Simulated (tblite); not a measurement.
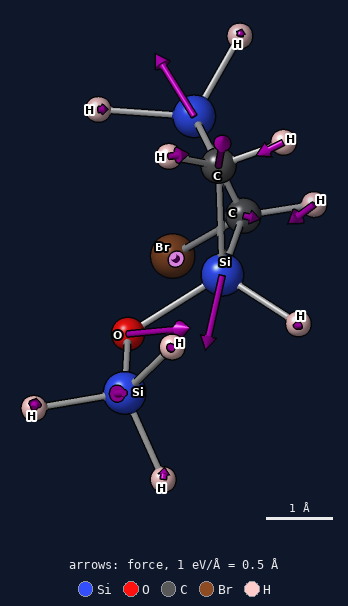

Starting geometry of C₂H₉BrOSi₃ with the computed forces as purple arrows. A ball-and-stick model, seen from a free direction.

The calculation used GFN2-xTB geometry optimisation, gas phase in tblite. 

> What follows when this structure is relaxed?

It isn't relaxed: the largest force vector, on the O atom, is 2.77 eV/Å. The final displacements have little in common with the starting forces (cosine between the two patterns 0.25). An H atom moves most after the best rigid fit: 1.63 Å. Largest moves by element: H 1.63 Å, O 1.56 Å, Br 1.20 Å, Si 0.82 Å, C 0.40 Å. Some distances before and after: Si–Si 2.786 → 3.151 Å, O–Si 1.729 → 1.634 Å, O–Si 1.702 → 1.610 Å, C–Si 1.843 → 1.916 Å. Bond angles that change, for instance: Si–O–Si 108.6° → 152.4°, Br–C–H 117.4° → 104.1°, C–Si–H 109.9° → 122.7°. Among other motions, torsion angles change about O–Si by about 175°, O–Si by about 170°. After 144 geometry steps the energy has fallen by 1.155 eV. Cost: 2.3 s on 1 thread of Arm Neoverse N1 (shared host).
